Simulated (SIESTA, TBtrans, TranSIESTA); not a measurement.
# Green-function transport: Sn chain with one H atom in line, part 2 of 5

Aim: the current through Sn chain with one H atom in line as the bias grows, with the potential solved under bias. The current runs along the third cell vector; the first and last atoms are layers of the leads.

SIESTA 5.4.2, TranSIESTA 5.4.2 and TBtrans 5.4.2; PBE, numerical atomic orbitals (SZP), PseudoDojo norm-conserving files converted to PSML; Green functions with half-infinite leads (the session's first sound run).

So far. Step 2 (One principal layer of the lead): SIESTA lists orbital radii in bohr. The longest on the lead's atoms, 7.45 bohr, is 3.94 Å, so two such orbitals overlap up to 7.88 Å; the nearest atoms of layers two apart are 11.00 Å apart. The projectors of the pseudopotentials let the Hamiltonian reach a little farther than the overlap. Step 3 (The junction at zero bias): The open region is not held to a fixed charge; it ends 0.0019 electron under neutrality, which is small.

### Step 4. Transmission at zero bias

This step: PBE, numerical atomic orbitals (SZP), PseudoDojo norm-conserving files converted to PSML; open system by non-equilibrium Green functions (TBtrans 5.4.2).

T(E) comes from the Green function of the saved Hamiltonian with both leads attached, energy by energy.

The input, TBT.fdf:

```
TS.Voltage 0 eV
%block TBT.k
  1 0 0 0.0
  0 1 0 0.0
  0 0 1 0.0
%endblock TBT.k
%block TBT.Contour.line
  from -2.0125 eV to 2.0125 eV
  delta 0.025 eV
  method mid-rule
%endblock TBT.Contour.line
TBT.T.Bulk true
TBT.DOS.Gf true
TBT.T.Eig 3
TBT.Elecs.Eta 0.0001 eV
TBT.DOS.A true
TBT.Current.Orb true
%include DEV.fdf
```

Started as:

```console
$ OMP_NUM_THREADS=1 mpirun -n 2 tbtrans TBT.fdf > main.tbt0.out
```

What it wrote:

```text
[set-up: chosen lines alone; mixer, timer, moment and ruler lines and repeats of a warning are left out throughout]
                           *  WELCOME TO TBtrans  *
reinit: Reading from file TBT.fdf
reinit: System Label: DEV
tbt: Number of transport k-points = 1
tbt: Electronic temperature (reference)             =  300.0000 K
tbt: No applied bias
tbt:           >> Electrodes <<
tbt: >> Left
tbt:   Chemical shift                               =    0.000000 eV
tbt:   Electronic temperature                       =  300.000000 K
tbt:   Electrode self-energy imaginary Eta          =  0.1000E-03 eV
tbt: >> Right
tbt:   Chemical shift                               =    0.000000 eV
tbt:   Electronic temperature                       =  300.000000 K
tbt:   Electrode self-energy imaginary Eta          =  0.1000E-03 eV
ts:              >> TBtrans contour <<
 Left principal cell is perfect!
 Right principal cell is perfect!
Region (5): [A]-device
  [ 4 -- 8 ]
  [ 1 -- 3 ]
  [ 4 -- 5 ]
  [ 9 -- 11 ]
  [ 7 -- 8 ]
Region (2): [TRI] device region
tbt: [memory] sum of electrode and sparse: 471.094 kB
tbt: Estimated file size of DEV.TBT.nc: 2.120 MB
[...]
Currents (ensure entire Fermi function window):
Left -> Right, V [V] / I [A]:  0.00000     V /  0.00000     A
Left -> Right, V [V] / P [W]:  0.00000     V /  0.00000     W
```

It took 1.5 s on 2 MPI ranks of Arm Neoverse V2, shared host; peak memory 0.18 GiB.

Numbers from this step:

```yaml
transmission_at_the_fermi_level: 2.848
open_channels_of_the_lead: 2.999
conductance: 2.848 G₀
thermopower: 0.2711 μV/K
```

One spin. Transmission against energy, zero at the Fermi level:

```csv
energy (eV),transmission
-2.0000,0.792
-1.7500,0.838
-1.5000,0.868
-1.2500,0.889
-1.0000,0.906
-0.7500,2.52
-0.5000,2.85
-0.3000,2.87
-0.2500,2.87
0.0000,2.85
0.2500,2.82
0.5000,2.78
0.7500,2.73
1.0000,2.69
1.2500,2.65
1.5000,2.62
1.7500,2.58
2.0000,2.53
```

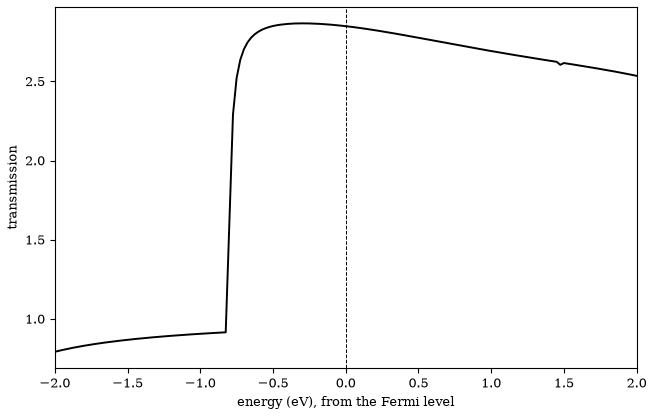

Transmission against energy.

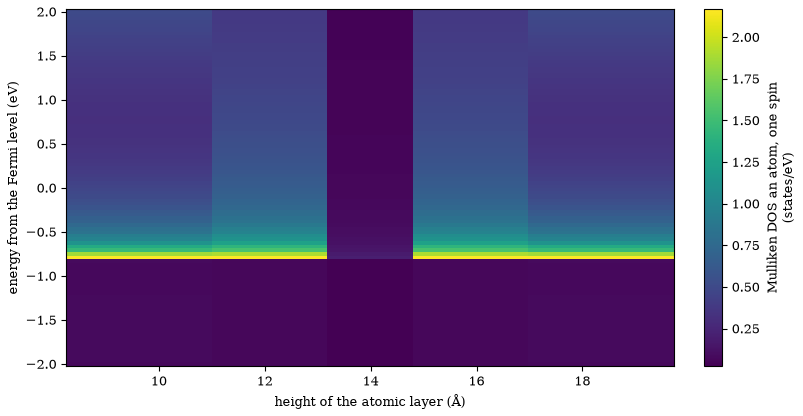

Mulliken DOS an atom, one spin over height of the atomic layer and energy from the Fermi level.

One spin. Open channels of the lead against energy, zero at the Fermi level:

```csv
energy (eV),open channels of the lead
-2.000,1.000
-1.800,1.000
-1.600,1.000
-1.400,1.000
-1.200,1.000
-1.000,1.000
-0.800,2.99
-0.600,3.00
-0.400,3.00
-0.200,3.00
0.000,3.00
0.200,3.00
0.400,3.00
0.600,3.00
0.800,3.00
1.000,3.00
1.200,3.00
1.400,3.00
1.600,3.00
1.800,3.00
2.000,3.00
```

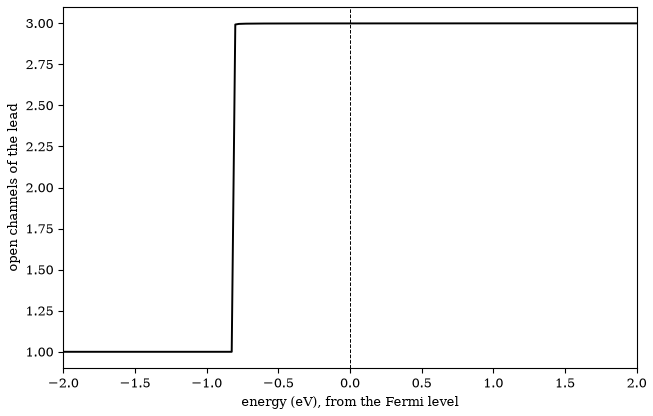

Open channels of the lead, plotted against energy.

The density of states, device has structure finer than the step of the table below, so its rows give means over 0.25 eV, whole bins alone (the curve runs from -2 to 2 eV). Peaks (eV: height): -0.800: 9.00.

One spin; device region. Table of density of states, device by energy, zero at the Fermi level; means over each step:

```csv
energy (eV),"density of states, device (states/eV)"
-1.75,0.300
-1.50,0.300
-1.25,0.298
-1.00,0.297
-0.75,5.25
-0.50,3.83
-0.25,2.79
0.00,2.29
0.25,1.99
0.50,1.79
0.75,1.68
1.00,1.63
1.25,1.63
1.50,1.67
1.75,1.73
```

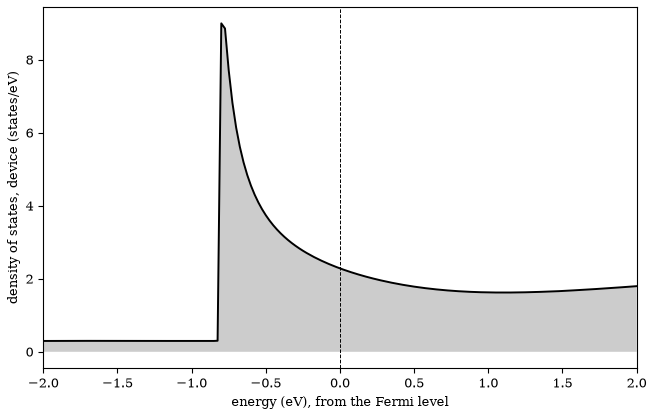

Density of states, device against energy.

Table of eigenchannel transmission by energy, zero at the Fermi level:

```csv
energy (eV),channel 1,channel 2,channel 3
-2.0000,0.792,1.2e-11,1.2e-11
-1.7500,0.838,1.2e-11,1.2e-11
-1.5000,0.868,1.1e-11,1.1e-11
-1.2500,0.889,8.1e-12,8.1e-12
-1.0000,0.906,2.2e-10,2.2e-10
-0.7500,0.919,0.801,0.801
-0.5000,0.960,0.960,0.929
-0.2500,0.964,0.964,0.938
0.0000,0.952,0.952,0.945
0.2500,0.951,0.932,0.932
0.5000,0.956,0.909,0.909
0.7500,0.961,0.886,0.886
1.0000,0.965,0.863,0.863
1.2500,0.969,0.842,0.842
1.5000,0.972,0.822,0.822
1.7500,0.975,0.801,0.801
2.0000,0.978,0.778,0.778
```

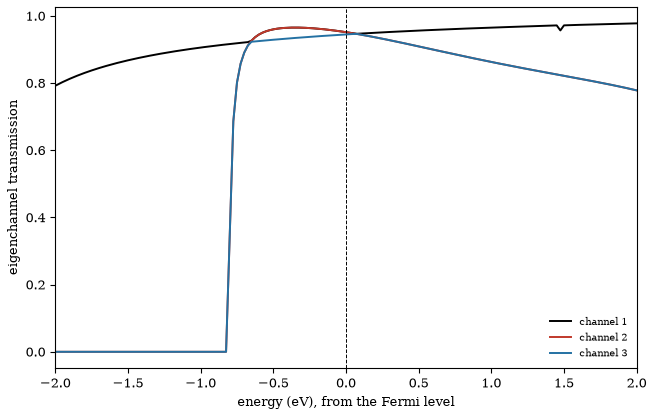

Eigenchannel transmission against energy.

The conductance is 2.85 G0. The largest eigenchannels at the Fermi level pass 0.95, 0.95 and 0.94. By hand: With G0 = 2e²/h = 77.48 µS, G = 2.85 × 77.48 µS = 221 µS, a resistance of 4.53 kΩ. The shot noise follows from the channels: F = ΣT(1 − T)/ΣT = 0.144 / 2.85 = 0.051.

### Step 5. The open system under bias, case first run, bias 0.2 V

This step: PBE, numerical atomic orbitals (SZP), PseudoDojo norm-conserving files converted to PSML; open system by non-equilibrium Green functions (TranSIESTA 5.4.2).

The lower lead's level is set to +0.1 eV and the upper one's to -0.1 eV. The run starts from the density of the voltage before, since a large jump in bias often fails to converge.

The input, DEV.fdf:

```
SystemLabel DEV
NumberOfAtoms 11
NumberOfSpecies 2
%block ChemicalSpeciesLabel
  1 50 Sn
  2 1 H
%endblock ChemicalSpeciesLabel
LatticeConstant 1.0 Ang
%block LatticeVectors
  9.000000 0.000000 0.000000
  0.000000 9.000000 0.000000
  0.000000 0.000000 27.976800
%endblock LatticeVectors
AtomicCoordinatesFormat Ang
%block AtomicCoordinatesAndAtomicSpecies
  4.500000 4.500000 1.375000 1
  4.500000 4.500000 4.125000 1
  4.500000 4.500000 6.875000 1
  4.500000 4.500000 9.625000 1
  4.500000 4.500000 12.375000 1
  4.500000 4.500000 13.988400 2
  4.500000 4.500000 15.601800 1
  4.500000 4.500000 18.351800 1
  4.500000 4.500000 21.101800 1
  4.500000 4.500000 23.851800 1
  4.500000 4.500000 26.601800 1
%endblock AtomicCoordinatesAndAtomicSpecies
XC.Functional GGA
XC.Authors PBE
PAO.BasisSize SZP
PAO.EnergyShift 0.01 Ry
PAO.SplitNorm 0.15
Mesh.Cutoff 250 Ry
ElectronicTemperature 300 K
Spin non-polarized
MaxSCFIterations 120
SCF.MustConverge true
SCF.DM.Tolerance 0.002
SCF.H.Tolerance 0.03 eV
TS.SCF.DM.Tolerance 0.0001
TS.SCF.H.Tolerance 3.675e-04 Ry
SCF.Mixer.Method Pulay
SCF.Mixer.Weight 0.1
SCF.Mixer.History 4
WriteMullikenPop 1
%block kgrid.MonkhorstPack
  1 0 0 0.0
  0 1 0 0.0
  0 0 6 0.0
%endblock kgrid.MonkhorstPack
%block TS.Elecs
  Left
  Right
%endblock TS.Elecs
%block TS.Elec.Left
  HS ELEC.TSHS
  DM-init bulk
  chemical-potential Left
  semi-inf-direction -A3
  electrode-position 1
  bulk true
  Eta 0.0001 eV
  Out-of-core true
  tbt.Out-of-core false
%endblock TS.Elec.Left
%block TS.Elec.Right
  HS ELEC.TSHS
  DM-init bulk
  chemical-potential Right
  semi-inf-direction +A3
  electrode-position end -1
  bulk true
  Eta 0.0001 eV
  Out-of-core true
  tbt.Out-of-core false
%endblock TS.Elec.Right
%block TS.ChemPots
  Left
  Right
%endblock TS.ChemPots
%block TS.ChemPot.Left
  mu V/2
  contour.eq
    begin
      C-Left
      T-Left
    end
%endblock TS.ChemPot.Left
%block TS.Contour.C-Left
  part circle
  from -50.0 eV + V/2 to -10 kT + V/2
  points 25
  method g-legendre
%endblock TS.Contour.C-Left
%block TS.Contour.T-Left
  part tail
  from prev to inf
  points 10
  method g-fermi
%endblock TS.Contour.T-Left
%block TS.ChemPot.Right
  mu -V/2
  contour.eq
    begin
      C-Right
      T-Right
    end
%endblock TS.ChemPot.Right
%block TS.Contour.C-Right
  part circle
  from -50.0 eV - V/2 to -10 kT - V/2
  points 25
  method g-legendre
%endblock TS.Contour.C-Right
%block TS.Contour.T-Right
  part tail
  from prev to inf
  points 10
  method g-fermi
%endblock TS.Contour.T-Right
TS.Elecs.Neglect.Principal true
TS.Contours.Eq.Pole 2.5 eV
%block TS.Contours.nEq
  neq
%endblock TS.Contours.nEq
%block TS.Contour.nEq.neq
  part line
  from -|V|/2 - 5 kT to |V|/2 + 5 kT
  delta 0.02 eV
  method mid-rule
%endblock TS.Contour.nEq.neq
SaveElectrostaticPotential true
DM.UseSaveDM true
SolutionMethod transiesta
TS.Voltage 0.2 eV
TS.SCF.dQ.Converge false
TS.Contours.nEq.Eta 0.005 eV
```

Started as:

```console
$ OMP_NUM_THREADS=1 mpirun -n 2 siesta DEV.fdf > main.scf0.2.out
```

What it wrote:

```text
[set-up: chosen lines alone; mixer, timer, moment and ruler lines and repeats of a warning are left out throughout]
                           *  WELCOME TO SIESTA  *
reinit: Reading from file DEV.fdf
reinit: System Label: DEV
Semicore shell(s) with 10 electrons included in the valence for Sn
# WARNING: This information might be incomplete!
siesta: System type = chain
initatomlists: Number of atoms, orbitals, and projectors:     11   144   185
redata: Spin configuration                          = none
redata: Mesh Cutoff                                 =   250.0000 Ry
redata: Max. number of SCF Iter                     =      120
Total number of electrons:   141.000000
siesta: k-grid: Number of k-points = 4
ts: Voltage                                         =    0.2000 Volts
ts: Electronic temperature                          =  300.000000 K
ts: Solution method                                 =    BTD
ts:           >> Electrodes <<
ts: >> Left
ts:   Semi-infinite direction for electrode         = negative wrt. E3
ts:   Chemical shift                                =    0.100000 eV
ts:   Electronic temperature                        =  300.000000 K
ts:   Bulk H, S in electrode region                 =    T
ts: >> Right
ts:   Semi-infinite direction for electrode         = positive wrt. E3
ts:   Chemical shift                                =   -0.100000 eV
ts:   Electronic temperature                        =  300.000000 K
ts:   Bulk H, S in electrode region                 =    T
ts:            >> Residual contour <<
ts:    Number of poles                              =   16
ts:    Number of poles                              =   16
ts:          >> Equilibrium contour <<
ts:         >> non-Equilibrium contour <<
 Left principal cell is perfect!
 Right principal cell is perfect!
Attempting to read DM, EDM from TSDE file... Succeeded...
                     *  WELCOME TO TRANSIESTA  *
InitMesh: MESH = 90 x 90 x 270 = 2187000
InitMesh: Mesh cutoff (required, used) =   250.000   257.415 Ry
[...]
transiesta: Charge distribution, target =    141.00000
Total charge                  [Q]  :    140.99849
Device                        [D]  :     56.15949
Left                          [E1] :    41.12907
Left                 / device [C1] :     0.85497
Right                         [E2] :    41.12907
Right                / device [C2] :     0.85497
Other                         [O]  :      0.87093
Excess charge                [dQ]  : -1.51329E-03
ts-q:         D        E1        C1        E2        C2         dQ
ts-q:    56.143    41.129     0.851    41.129     0.852 -0.250E-01
[...]
iscf     Eharris(eV)        E_KS(eV)     FreeEng(eV)     dDmax    Ef(eV) dHmax(eV)
ts-scf:    1   -25451.967733   -25452.121755   -25452.121755  0.019701 -4.339124  0.206354
ts-q:    56.192    41.129     0.853    41.129     0.855  0.291E-01
ts-scf:    2   -25452.650960   -25452.387858   -25452.387858  0.006756 -4.339124  0.244162
ts-q:    56.160    41.129     0.852    41.129     0.854 -0.490E-02
ts-scf:    3   -25452.064220   -25452.228329   -25452.228329  0.003861 -4.339124  0.084146
ts-q:    56.162    41.129     0.850    41.129     0.856 -0.258E-02
ts-scf:    4   -25452.253544   -25452.240776   -25452.240776  0.001149 -4.339124  0.049911
ts-q:    56.161    41.129     0.848    41.129     0.859 -0.266E-02
ts-scf:    5   -25452.245037   -25452.242963   -25452.242963  0.002376 -4.339124  0.019893
ts-q:    56.161    41.129     0.847    41.129     0.860 -0.305E-02
ts-scf:    6   -25452.239321   -25452.241140   -25452.241140  0.000344 -4.339124  0.007202
ts-q:    56.161    41.129     0.847    41.129     0.860 -0.294E-02
ts-scf:    7   -25452.241729   -25452.241429   -25452.241429  0.000082 -4.339124  0.006349
ts-q:    56.161    41.129     0.847    41.129     0.860 -0.343E-02
ts-scf:    8   -25452.236023   -25452.238748   -25452.238748  0.000089 -4.339124  0.003932
SCF Convergence by DM+H criterion
max |DM_out - DM_in|         :     0.0000892400
max |H_out - H_in|      (eV) :     0.0039320706
     Q(TS) - Q(dev)          :    -0.0034281092
SCF cycle converged after 8 iterations
[...]
siesta: E_KS(eV) =           -21430.0254
[...]
Max    3.834336    constrained
[...]
Max    3.834336    constrained
[...]
transiesta: Charge distribution, target =    141.00000
Total charge                  [Q]  :    140.99657
Device                        [D]  :     56.16065
Left                          [E1] :    41.12907
Left                 / device [C1] :     0.84708
Right                         [E2] :    41.12907
Right                / device [C2] :     0.85977
Other                         [O]  :      0.87093
Excess charge                [dQ]  : -3.42811E-03
[...]
siesta: Final energy (eV):
siesta:  Band Struct. =   -2900.204439
siesta:       Kinetic =   12798.757785
siesta:       Hartree =   13749.035823
siesta:         Edftu =       0.000000
siesta:       Eso     =       0.000000
siesta:    Ext. field =       0.000000
siesta:         Exch. =   -5658.777060
siesta:         Corr. =    -335.127550
siesta:     Bulk bias =       0.000000
siesta:   Exch.-corr. =   -5993.904610
siesta:  Ion-electron =  -39783.113358
siesta:       Ion-ion =   -2200.801023
siesta:       Ekinion =       0.000000
siesta: D3 dispersion =       0.000000
siesta:         Total =  -21430.025384
ts:         E-dN  =      -0.019166
ts:     Band Stru =   -1178.583839
ts:       Kinetic =    5131.927494
ts:      Ion-elec =  -36138.496431
ts:         Total =  -25452.238748
siesta:         Fermi =      -4.339124
siesta: Atomic forces (eV/Ang):
siesta:      1    0.000000   -0.000000   -0.062057
siesta:      2    0.000000   -0.000000   -0.006884
siesta:      3   -0.000000    0.000000   -0.021469
siesta:      4    0.000000    0.000000    0.258337
siesta:      5   -0.000000   -0.000000   -3.834336
siesta:      6    0.000000   -0.000000    0.010405
siesta:      7    0.000000    0.000000    3.785221
siesta:      8   -0.000000   -0.000000   -0.401314
siesta:      9    0.000000   -0.000000    0.297089
siesta:     10    0.000000    0.000000    0.008500
siesta:     11   -0.000000    0.000000   -0.064121
siesta: ----------------------------------------
siesta:    Tot    0.000000    0.000000   -0.030629
[...]
WARNING: BASIS_ENTHALPY and BASIS_HARRIS_ENTHALPY files are deprecated. They will be removed in future releases.
[...]
Mulliken Atomic Populations:
Atom #   charge [q] valence [e]  Species
     1    -0.000006   14.000006  Sn
     2     0.000137   13.999863  Sn
     3     0.011793   13.988207  Sn
     4    -0.023825   14.023825  Sn
     5     0.375992   13.624008  Sn
     6    -0.724939    1.724939  H
     7     0.383939   13.616061  Sn
     8    -0.025247   14.025247  Sn
     9     0.005388   13.994612  Sn
    10     0.000201   13.999799  Sn
    11    -0.000006   14.000006  Sn
--------------------
 Total     0.003428
[...]
dhscf: Vacuum level (max, mean) =    0.144590    0.012208 eV
[...]
Job completed
Job completed
```

Wall time 13 s (2 MPI ranks); peak memory 0.67 GiB.

This step gave:

* excess charge of the open region: -0.00343 e

The potential energy less that at 0 V, bias 0.2 V oscillates, so the rows of the table below give means over windows of 2 Å about each position, cut where the curve ends. Its maxima inside the range that stand out by 2 % of the span (Å: eV): 7.1: 0.0805, 12.2: 0.0190, 18.2: -0.00921, 22.9: -0.0762. Its minima: 5.4: 0.0717, 9.7: 0.00132, 15.6: -0.0270, 20.8: -0.0881.

Electrostatic, mean over the points within 1.5 Å of the atoms' projections. Table of potential energy less that at 0 V, bias 0.2 V by z; means over each step:

```csv
z (Å),"potential energy less that at 0 V, bias 0.2 V (eV)"
0,0.0968
2,0.0875
4,0.0762
6,0.0745
8,0.0561
10,0.00671
12,0.0160
14,-0.00769
16,-0.0235
18,-0.0139
20,-0.0655
22,-0.0801
24,-0.0792
26,-0.0889
```

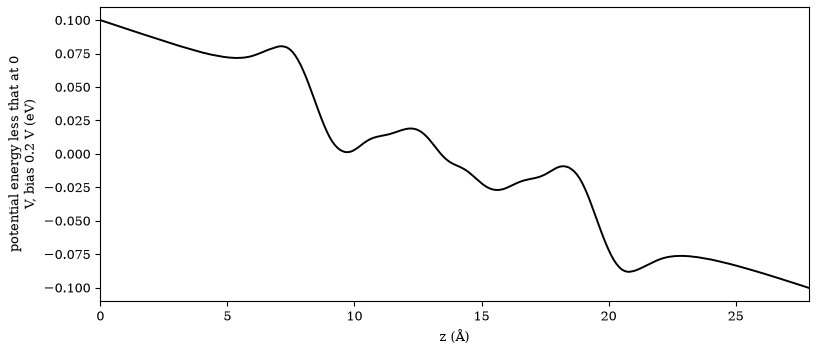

Potential energy less that at 0 V, bias 0.2 V against z.

The open region is not held to a fixed charge; it ends 0.0034 electron under neutrality, which is small. Over a third of the bias falls in the electrode layers or within 2 Å of them; a longer scattering region was not tried.

### Step 6. Transmission and current under bias, case first run, bias 0.2 V

This step: PBE, numerical atomic orbitals (SZP), PseudoDojo norm-conserving files converted to PSML; open system by non-equilibrium Green functions (TBtrans 5.4.2).

The transmission is formed anew from the Hamiltonian under bias, and the current is its integral weighted by the difference of the leads' Fermi functions.

TBT.fdf: that of step 4 with these lines changed.

```diff
@@ -1,2 +1,2 @@
-TS.Voltage 0 eV
+TS.Voltage 0.2 eV
 %block TBT.k
```

Started as:

```console
$ OMP_NUM_THREADS=1 mpirun -n 2 tbtrans TBT.fdf > main.tbt0.2.out
```

What it wrote:

```text
[set-up: chosen lines alone; mixer, timer, moment and ruler lines and repeats of a warning are left out throughout]
                           *  WELCOME TO TBtrans  *
reinit: Reading from file TBT.fdf
reinit: System Label: DEV
tbt: Number of transport k-points = 1
tbt: Electronic temperature (reference)             =  300.0000 K
tbt: Voltage                                        =    0.2000 Volts
tbt:           >> Electrodes <<
tbt: >> Left
tbt:   Chemical shift                               =    0.100000 eV
tbt:   Electronic temperature                       =  300.000000 K
tbt:   Electrode self-energy imaginary Eta          =  0.1000E-03 eV
tbt: >> Right
tbt:   Chemical shift                               =   -0.100000 eV
tbt:   Electronic temperature                       =  300.000000 K
tbt:   Electrode self-energy imaginary Eta          =  0.1000E-03 eV
ts:              >> TBtrans contour <<
 Left principal cell is perfect!
 Right principal cell is perfect!
Region (5): [A]-device
  [ 4 -- 8 ]
  [ 1 -- 3 ]
  [ 4 -- 5 ]
  [ 9 -- 11 ]
  [ 7 -- 8 ]
Region (2): [TRI] device region
tbt: [memory] sum of electrode and sparse: 471.094 kB
tbt: Estimated file size of DEV.TBT.nc: 2.120 MB
[...]
Currents (ensure entire Fermi function window):
Left -> Right, V [V] / I [A]: 0.200000     V / 0.220186E-04 A
Left -> Right, V [V] / P [W]: 0.200000     V / -.220670E-05 W
```

The job ended after 1.5 s (2 MPI ranks; peak memory 0.18 GiB).

Numbers from this step:

- transmission at the Fermi level: 2.842
- current: 4.40e-5 A, both spins

One spin; bias 0.2 V. Transmission against energy, zero at the mean Fermi level:

```csv
energy (eV),transmission
-2.000,0.790
-1.500,0.868
-1.000,0.906
-0.675,2.91
-0.500,2.84
0.000,2.84
0.500,2.77
1.000,2.69
1.500,2.62
2.000,2.53
```

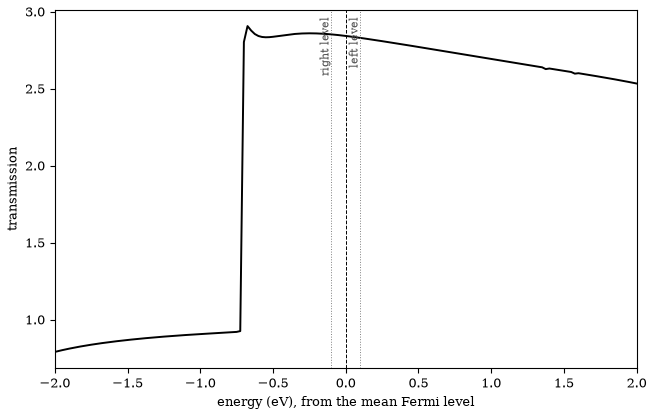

Transmission against energy.

The current is 44.0 μA for both spins, so I/V is 2.84 G0. TBtrans prints one spin, half of that. By hand: Landauer's sum over the window from -0.1 to 0.1 eV: T at five even points is 2.85, 2.85, 2.84, 2.84, 2.83, Simpson's rule gives a mean of 2.84, and I ≈ 77.48 µS × 2.84 × 0.2 V = 44.0 μA, with sharp Fermi edges.

[end of part 2 of 5]

[Logs are printed without paths, hosts, clocks, repeated set-up lines and the standing remarks that a program may print on its own settings, such as how far it seeks lower states.]

[Hosts, paths, dates, database ids (printed as entryN), source tags and the programs' standing remarks are cut or masked in the printed files.]

[The hand estimate by Mott's formula is printed only where it lies within 25 % of the full integral.]
